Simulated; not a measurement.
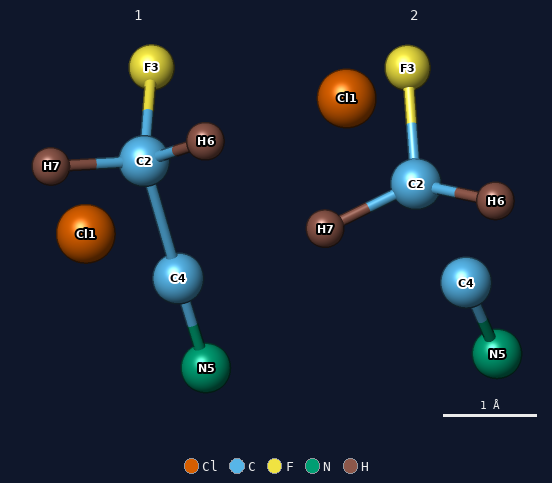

Two geometries of C$_{2}$H$_{2}$ClFN (charge −1) (started from a transition state, displaced along its imaginary mode), drawn at one scale. One is the start of a relaxation, the other its converged end. A ball-and-stick model, seen from a free direction.

All numbers below come from RKS PBE0-D4/def2-TZVPD. (force threshold 0.005 eV/Å; at most 200 steps)

> Which of the two is the end point?

Structure 1 is the relaxed one. The atom that moves furthest after the best rigid fit is Cl1 (1.50 Å). Largest moves by element: Cl 1.50 Å, F 0.87 Å, N 0.77 Å, H 0.68 Å, C 0.49 Å. Some distances before and after: Cl1–C2 2.624 → 3.128 Å, C2–C4 1.868 → 1.460 Å, C2–F3 1.331 → 1.393 Å, C2–H6 1.115 → 1.091 Å. New bonds form: C2–C4 (1.87 → 1.46 Å). Bond angles that change, for instance: H6–C2–H7 118.6° → 105.7°, F3–C2–H6 114.3° → 110.8°. Over 15 geometry steps the energy falls by 30.6 kcal/mol. Largest force component: 1.9 eV/Å at the start, 0.0036 eV/Å at the end. The run took roughly 3 core-minutes on a shared host.
